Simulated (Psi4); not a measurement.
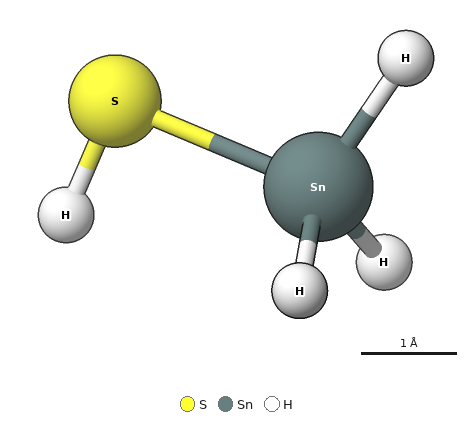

Figure 1. The structure as given in the input (ball-and-stick view, seen at a tilt). Sticks mark near contacts.

**Excited-state calculation of SnH$_{4}$S**

SnH$_{4}$S, computed with TDDFT (FT97)/def2-SVPD, RKS (Psi4 1.11).

The run did not end well. The geometry comes from this level: PBE0-D4/def2-TZVP (4 decimals).

Input (calc.py)
```python
import psi4
from rdkit import Chem

psi4.set_memory('1600 MB')
psi4.set_num_threads(1)
psi4.set_output_file('run.log', False)

rd = Chem.SDMolSupplier('h4ssn.sdf', removeHs=False, sanitize=False)[0]
xyz = rd.GetConformer().GetPositions()
atoms = '\n'.join(f'{a.GetSymbol()} {x:.4f} {y:.4f} {z:.4f}' for a, (x, y, z) in zip(rd.GetAtoms(), xyz))
m = psi4.geometry('0 1\n' + atoms + '')

psi4.set_options({
    'basis': 'def2-SVPD',
    'save_jk': True,
})

from psi4.driver.procrouting.response.scf_response import tdscf_excitations
E, wfn = psi4.energy('ft97', return_wfn=True)
states = tdscf_excitations(wfn, states=200, tda=False, triplets='also')
for k, s in enumerate(states, 1):
    print(f"root {k}: {s['EXCITATION ENERGY'] * 27.211386:.4f} eV  f = {s['OSCILLATOR STRENGTH (LEN)']:.4f}  {s['SYMMETRY']}")
print(f'ft97 energy: {E:.10f} Eh')
```

File h4ssn.sdf
```

     RDKit          3D

  6  5  0  0  0  0  0  0  0  0999 V2000
    1.0343   -0.9053    1.2617 S   0  0  0  0  0  0  0  0  0  0  0  0
   -0.3120    0.4562   -0.1944 Sn  0  0  0  0  0  4  0  0  0  0  0  0
    1.1366   -1.9121    0.3785 H   0  0  0  0  0  0  0  0  0  0  0  0
   -1.7506   -0.3751   -0.5795 H   0  0  0  0  0  0  0  0  0  0  0  0
    0.5633    0.8067   -1.6157 H   0  0  0  0  0  0  0  0  0  0  0  0
   -0.6294    1.8656    0.7031 H   0  0  0  0  0  0  0  0  0  0  0  0
  2  1  1  0
  3  1  1  0
  4  2  1  0
  5  2  1  0
  6  2  1  0
M  END
$$$$
```

Run on 1 thread of Intel Xeon @ 2.50GHz (Skylake/Cascade Lake), 64 GiB of memory available, shared host.

Command:
```bash
python calc.py
```

Log
```
emigio,

    h
    h
    h

    -----------------------------------------------------------------------

    Memory:     1.5 GiB
    Threads:    1
                ecpint, einsums, f̶o̶r̶t̶e̶, gauxc, gcp, g̶d̶m̶a̶, geometric, g̶p̶u̶_̶d̶f̶c̶c̶,
                i̶n̶t̶e̶g̶r̶a̶t̶o̶r̶x̶x̶, i̶p̶i̶, libefp, m̶d̶i̶, m̶p̶2̶d̶, m̶r̶c̶c̶, ooo,
                o̶p̶e̶n̶f̶e̶r̶m̶i̶o̶n̶p̶s̶i̶4̶, pcmsolver, p̶s̶i̶4̶f̶o̶c̶k̶c̶i̶, p̶s̶i̶x̶a̶s̶,
                p̶y̶e̶i̶n̶s̶u̶m̶s̶, r̶e̶s̶p̶, s̶i̶m̶i̶n̶t̶, s̶n̶s̶m̶p̶2̶,
                v̶2̶r̶d̶m̶_̶c̶a̶s̶s̶c̶f̶

   => Loading Basis Set <=

    Name: DEF2-SVPD
    Role: ORBITAL
    Keyword: BASIS

    !!!  WARNING: ECP capability is in beta. Please check occupations closely.  !!!

         ---------------------------------------------------------
                                   SCF
                              RKS Reference
                        1 Threads,   1525 MiB Core
         ---------------------------------------------------------

  ==> Geometry <==

    Molecular point group: c1
    Full point group: C1

    Geometry (in Angstrom), charge = 0, multiplicity = 1:

       Center              X                  Y                   Z               Mass
    ------------   -----------------  -----------------  -----------------  -----------------
         S            1.066538716056    -1.072985999143     1.159664774776    31.972071174400
         SN          -0.279761283944     0.288514000857    -0.296435225224   119.902201630000
         H            1.168838716056    -2.079785999143     0.276464774776     1.007825032230
         H           -1.718361283944    -0.542785999143    -0.681535225224     1.007825032230
         H            0.595538716056     0.639014000857    -1.717735225224     1.007825032230
         H           -0.597161283944     1.697914000857     0.601064774776     1.007825032230

  Running in c1 symmetry.

  Rotational constants: A =      1.73878  B =      0.10720  C =      0.10598 [cm^-1]
  Rotational constants: A =  52127.34983  B =   3213.86869  C =   3177.30916 [MHz]
  Nuclear repulsion =  116.934173763172183

  Charge       = 0
  Multiplicity = 1
  Electrons    = 42
  Nalpha       = 21
  Nbeta        = 21

  ==> Algorithm <==

  SCF Algorithm Type is DF.
  DIIS enabled.
  MOM disabled.
  Fractional occupation disabled.
  Guess Type is SAD.
  Energy threshold   = 1.00e-06
  Density threshold  = 1.00e-06
  Integral threshold = 1.00e-12

  ==> Primary Basis <==

  Basis Set: DEF2-SVPD
    Blend: DEF2-SVPD
    Number of shells: 39
    Number of basis functions: 91
    Number of Cartesian functions: 96
    Spherical Harmonics?: true
    Max angular momentum: 2

  Core potential: DEF2-SVPD
    Number of shells: 4
    Number of ECP primitives: 18
    Number of ECP core electrons: 28
    Max angular momentum: 3

  ==> DFT Potential <==

   => LibXC <=

    Version 7.1.2

   => Composite Functional: FT97 <=

   FT97 GGA Exchange-Correlation Functional

    Deriv               =              1
    GGA                 =           TRUE
    Meta                =          FALSE

    Exchange Hybrid     =          FALSE
    MP2 Hybrid          =          FALSE

   => Exchange Functionals <=

    1.0000   XC_GGA_X_FT97_B

   => Correlation Functionals <=

    1.0000    XC_GGA_C_FT97

   => LibXC Density Thresholds  <==

    XC_GGA_C_FT97:  1.00E-14
    XC_GGA_X_FT97_B:  1.00E-15

   => Molecular Quadrature <=

    Radial Scheme          =       TREUTLER
    Pruning Scheme         =           NONE
    Nuclear Scheme         =       TREUTLER

    Blocking Scheme        =         OCTREE
    BS radius alpha        =              1
    Pruning alpha          =              1
    Radial Points          =             75
    Spherical Points       =            302
    Total Points           =         131321
    Total Blocks           =           1037
    Max Points             =            256
    Max Functions          =             91
    Weights Tolerance      =       1.00E-15

   => Loading Basis Set <=

    Name: (DEF2-SVPD AUX)
    Role: JKFIT
    Keyword: DF_BASIS_SCF

  ==> Integral Setup <==

  DFHelper Memory: AOs need 0.029 GiB; user supplied 0.811 GiB.
  SCF_SUBTYPE=INCORE selected. In-core MEM_DF algorithm will be used.
  Using in-core AOs.

  ==> MemDFJK: Density-Fitted J/K Matrices <==

    J tasked:                   Yes
    K tasked:                    No
    wK tasked:                   No
    Memory [MiB]:               830
    Algorithm:                 Core
    Schwarz Cutoff:           1E-12
    Mask sparsity (%):       0.2898
    Fitting Condition:        1E-10

   => Auxiliary Basis Set <=

  Basis Set: (DEF2-SVPD AUX)
    Blend: DEF2-UNIVERSAL-JKFIT
    Number of shells: 108
    Number of basis functions: 418
    Number of Cartesian functions: 544
    Spherical Harmonics?: true
    Max angular momentum: 5

  Cached 100.0% of DFT collocation blocks in 0.306 [GiB].

  Minimum eigenvalue in the overlap matrix is 1.5167832688E-03.
  Reciprocal condition number of the overlap matrix is 2.3234357471E-04.
    Using symmetric orthogonalization.

  ==> Pre-Iterations <==

  SCF Guess: Superposition of Atomic Densities via on-the-fly atomic UHF (no occupation information).

   -------------------------
    Irrep   Nso     Nmo
   -------------------------
     A         91      91
   -------------------------
    Total      91      91
   -------------------------

  ==> Iterations <==

                           Total Energy        Delta E     RMS |[F,P]|

   @DF-RKS iter SAD:  -613.74321593138927   -6.13743e+02   0.00000e+00
   @DF-RKS iter   1:  -614.48251180530656   -7.39296e-01   7.52149e-03 DIIS/ADIIS
   @DF-RKS iter   2:  -614.34280569088889    1.39706e-01   9.70550e-03 DIIS/ADIIS
   @DF-RKS iter   3:  -614.81336772530460   -4.70562e-01   7.55264e-04 DIIS/ADIIS
   @DF-RKS iter   4:  -614.81460227715888   -1.23455e-03   5.57795e-04 DIIS/ADIIS
   @DF-RKS iter   5:  -614.81623365530049   -1.63138e-03   1.49522e-04 DIIS/ADIIS
   @DF-RKS iter   6:  -614.81638608902347   -1.52434e-04   3.89518e-05 DIIS
   @DF-RKS iter   7:  -614.81639457013705   -8.48111e-06   1.00031e-05 DIIS
   @DF-RKS iter   8:  -614.81639529739084   -7.27254e-07   2.25318e-06 DIIS
   @DF-RKS iter   9:  -614.81639533096131   -3.35705e-08   3.71365e-07 DIIS
  Energy and wave function converged.

  ==> Post-Iterations <==

   Electrons on quadrature grid:
      Ntotal   =   42.0000009933 ; deviation = 9.933e-07

    Orbital Energies [Eh]
    ---------------------

    Doubly Occupied:

       1A    -88.104816     2A     -7.689126     3A     -5.695150
       4A     -5.692228     5A     -5.685282     6A     -4.911337
       7A     -3.293067     8A     -3.289805     9A     -3.289262
      10A     -0.955927    11A     -0.953511    12A     -0.952862
      13A     -0.949213    14A     -0.949110    15A     -0.657737
      16A     -0.478721    17A     -0.367597    18A     -0.306336
      19A     -0.301621    20A     -0.284446    21A     -0.224689

    Virtual:

      22A     -0.055360    23A     -0.030240    24A      0.000223
      25A      0.002769    26A      0.005229    27A      0.032115
      28A      0.054265    29A      0.061295    30A      0.069392
      31A      0.073497    32A      0.079734    33A      0.100189
      34A      0.122083    35A      0.129568    36A      0.147010
      37A      0.152071    38A      0.186560    39A      0.201634
      40A      0.216484    41A      0.226332    42A      0.226378
      43A      0.233256    44A      0.243424    45A      0.256924
      46A      0.271524    47A      0.280564    48A      0.324228
      49A      0.326249    50A      0.326957    51A      0.346782
      52A      0.361217    53A      0.367523    54A      0.395767
      55A      0.421297    56A      0.424236    57A      0.457133
      58A      0.526850    59A      0.555327    60A      0.572230
      61A      0.598986    62A      0.604990    63A      0.670499
      64A      0.719318    65A      0.766324    66A      0.796028
      67A      0.811821    68A      0.860608    69A      0.867674
      70A      0.888880    71A      0.896012    72A      0.923971
      73A      0.964924    74A      1.145923    75A      1.171334
      76A      1.557129    77A      1.612182    78A      1.626297
      79A      1.633126    80A      1.642976    81A      1.682772
      82A      1.690315    83A      1.696990    84A      1.727318
      85A      1.913193    86A      1.925014    87A      2.164762
      88A     15.476214    89A     15.593821    90A     15.625329
      91A     52.276206

    Final Occupation by Irrep:
              A
    DOCC [    21 ]
    NA   [    21 ]
    NB   [    21 ]

  @DF-RKS Final Energy:  -614.81639533096131

   => Energetics <=

    Nuclear Repulsion Energy =            116.9341737631721827
    One-Electron Energy =               -1161.4179624437838356
    Two-Electron Energy =                 474.8821806984240652
    DFT Exchange-Correlation Energy =     -45.2147873487735694
    Empirical Dispersion Energy =           0.0000000000000000
    VV10 Nonlocal Energy =                  0.0000000000000000
    Total Energy =                       -614.8163953309613134

Computation Completed

Properties will be evaluated at   0.000000,   0.000000,   0.000000 [a0]

Properties computed using the SCF density matrix

 Multipole Moments:

 ------------------------------------------------------------------------------------
     Multipole            Electronic (a.u.)      Nuclear  (a.u.)        Total (a.u.)
 ------------------------------------------------------------------------------------

 L = 1.  Multiply by 2.5417464519 to convert [e a0] to [Debye]
 Dipole X            :        -19.8634240           19.5751553           -0.2882687
 Dipole Y            :         21.0990740          -20.9875099            0.1115640
 Dipole Z            :        -20.3729293           19.8635170           -0.5094122
 Magnitude           :                                                    0.5958575

 ------------------------------------------------------------------------------------

	total time  =          7 seconds =       0.12 minutes

******************************************************************************************
**********                               WARNING                                **********
**********       The names of excited state variables changed between 1.5       **********
**********     and 1.6. For a quick solution, remove the symmetry specifier     **********
**********   from the variable name. For full details, see 'Notes on Psivars'   **********
**********                        in the documentation.                         **********
******************************************************************************************

         ---------------------------------------------------------
                         TDSCF excitation energies
         ---------------------------------------------------------

  ==> Options <==

     Residual threshold  : 1.0000e-04
     Initial guess       : denominators
     Reference           : RHF
     Solver type         : RPA (Hamiltonian)

  ==> Requested Excitations <==

      100 singlet states with A symmetry

  ==> Seeking the lowest 100 singlet states with A symmetry

                        Generalized Hamiltonian Solver

  ==> Options <==

    Max number of iterations        = 60
    Eigenvector tolerance           = 1.0000e-04
    Max number of expansion vectors = 20000

  => Iterations <=
                              Max[D[value]]     Max[|R|]   # vectors
  HamiltonianSolver iter   1:   5.11566e-01  5.26849e-02    400
  HamiltonianSolver iter   2:   1.04284e-03  6.16462e-03    500
```

What the run reported

- outcome: stopped at the time limit
- basis functions: 91
- wall time: 2.3 min
- peak memory: 0.58 GiB

Diagnosis

Some settings of this run were drawn to be unusual or wrong (roots set to 200 (from 5)). The run was cut off by its time limit, so the output is incomplete.
